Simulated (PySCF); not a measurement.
# Run report: Si3H8O, NMR shielding calculation

System: Si3H8O, SMILES [SiH3]O[SiH2][SiH3].
Method: GIAO PBE0/pcSseg-1 NMR shielding, non-relativistic, gas phase (PySCF 2.14.0).

The geometry comes from this level: GFN2-xTB, MD frame at 250 fs, 200 K. It belongs to a series of runs on one base structure; here: MD frame at 250 fs, 200 K. Figures and captions count atoms from 1; the log counts them from 0 in places.

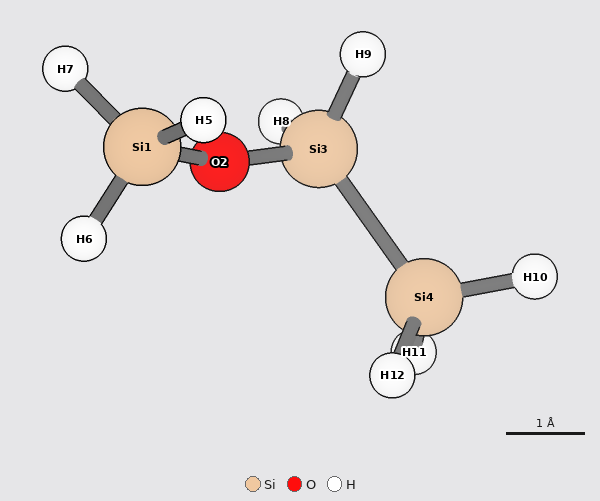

The input geometry (ball-and-stick view, seen at a tilt; atoms are numbered from 1 in the order of the input). Bond lengths as drawn: H–Si 1.41 to 1.55 Å, O–Si 1.62 to 1.64 Å and Si–Si 2.35 Å.

### The input
```
{"job": {"kind": "nmr", "xc": "PBE0", "basis": "pcSseg-1", "pop": false}, "charge": 0, "multiplicity": 1}
Si     2.037000     0.729800     0.160800
O      0.612600    -0.083700     0.058400
Si    -0.753600    -0.828100     0.502400
Si    -2.691300     0.380600    -0.061400
H      2.016600     1.519400     1.345400
H      2.204300     1.462500    -1.035300
H      3.066600    -0.350800     0.075600
H     -0.749600    -2.127200    -0.090900
H     -0.461700    -1.031400     1.921000
H     -3.667200     0.496000     1.020700
H     -3.431700    -0.279300    -1.196200
H     -2.326900     1.816100    -0.525100
```

The first line tells a small driver script what to run in PySCF; the rest is the geometry in Å.

Run as:
```bash
OMP_NUM_THREADS=1 python <driver script> task.json out
```

### Output
```
coarse grid: 10920 points
cycle   1  E = -947.9231376085  dE =  6.393e-02  |g| = 7.593e-01  |ddm| = 3.039e+00
cycle   2  E = -947.7007533877  dE =  2.224e-01  |g| = 1.309e+00  |ddm| = 1.811e+00
cycle   3  E = -948.0233351327  dE = -3.226e-01  |g| = 6.610e-02  |ddm| = 1.366e+00
cycle   4  E = -948.0242335747  dE = -8.984e-04  |g| = 1.956e-02  |ddm| = 9.541e-02
cycle   5  E = -948.0243251607  dE = -9.159e-05  |g| = 2.103e-03  |ddm| = 2.742e-02
cycle   6  E = -948.0243264645  dE = -1.304e-06  |g| = 7.438e-04  |ddm| = 3.764e-03
final grid: 89968 points
cycle   7  E = -948.0553425046  dE = -5.845e-06  |g| = 6.489e-03  |ddm| = 1.146e-02
cycle   8  E = -948.0553316774  dE =  1.083e-05  |g| = 1.017e-02  |ddm| = 1.117e-02
cycle   9  E = -948.0553491381  dE = -1.746e-05  |g| = 3.698e-04  |ddm| = 7.390e-03
cycle  10  E = -948.0553491630  dE = -2.491e-08  |g| = 4.230e-05  |ddm| = 4.140e-04
cycle  11  E = -948.0553491634  dE = -4.038e-10  |g| = 8.912e-06  |ddm| = 6.142e-05
```

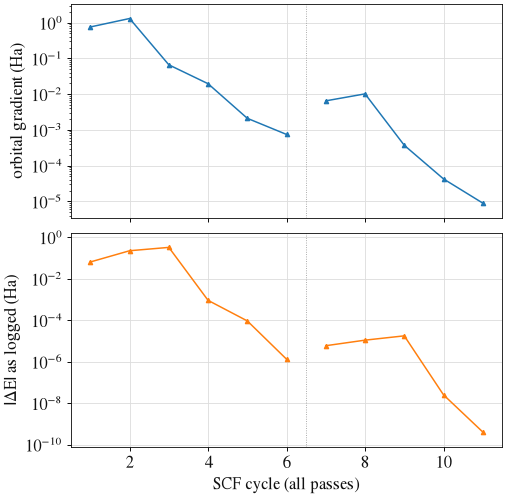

Convergence of the self-consistent field: orbital gradient and size of the energy change against the SCF cycle. The dotted line marks the change from a coarse to the final integration grid. The first 6 cycles use a coarse grid, the final grid takes over at cycle 7, and the field converges after 11 cycles in all.

```
converged SCF energy = -948.0553491634

GIAO shielding tensors (ppm)
atom      isotropic    diamagn.    paramagn.     s11        s22        s33       span
  0 Si     388.219     879.927    -491.708    342.973    354.872    466.812    123.839
  1 O      352.307     399.353     -47.045    242.030    399.780    415.112    173.083
  2 Si     379.767     879.621    -499.854    302.617    365.628    471.057    168.440
  3 Si     459.359     879.779    -420.420    445.333    457.289    475.455     30.121
  4 H       27.019      29.975      -2.956     23.518     25.473     32.066      8.549
  5 H       27.225      30.550      -3.325     23.750     25.792     32.134      8.384
  6 H       26.235      28.605      -2.370     22.770     24.774     31.160      8.390
  7 H       26.508      29.982      -3.474     22.727     25.726     31.071      8.344
  8 H       26.041      29.575      -3.534     22.007     25.260     30.855      8.848
  9 H       28.258      28.726      -0.468     25.233     25.937     33.603      8.370
 10 H       27.606      28.395      -0.789     24.644     25.443     32.730      8.086
 11 H       27.020      28.407      -1.388     24.158     25.518     31.383      7.225
```

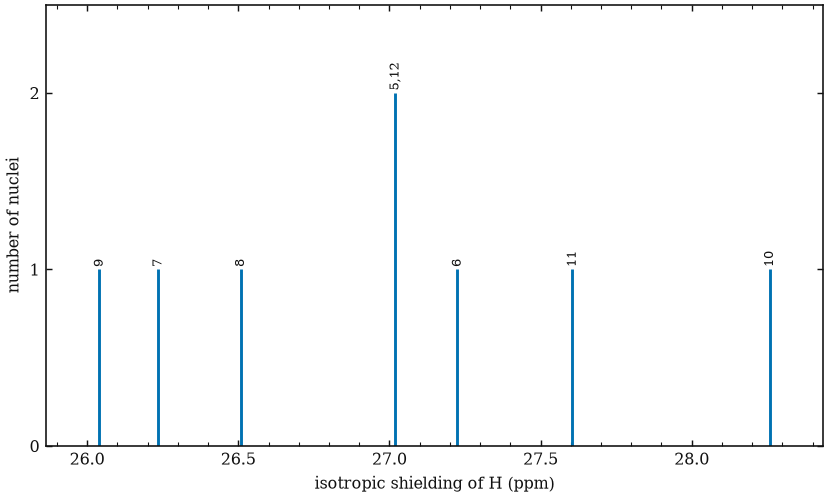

Isotropic shieldings of the hydrogen nuclei in this fixed geometry, labelled by atom number; shielding grows to the right, so chemical shift grows to the left. The least shielded is H9 (26.0 ppm), the most shielded H10 (28.3 ppm).

### Key numbers

- outcome: converged
- total energy: −948.055349 hartree
- HOMO: −7.97 eV
- LUMO: −0.60 eV
- dipole moment: 0.61 D
- isotropic shielding, Si: 379.8 to 459.4 ppm
- isotropic shielding, O: 352.3 ppm
- isotropic shielding, H: 26.0 to 28.3 ppm
- hardware: 1 CPU thread, shared host
- wall time: 18 s
- peak memory: 0.62 GiB

Hardware: one thread of Intel Xeon at 2.5 GHz. The machine was shared with other jobs.
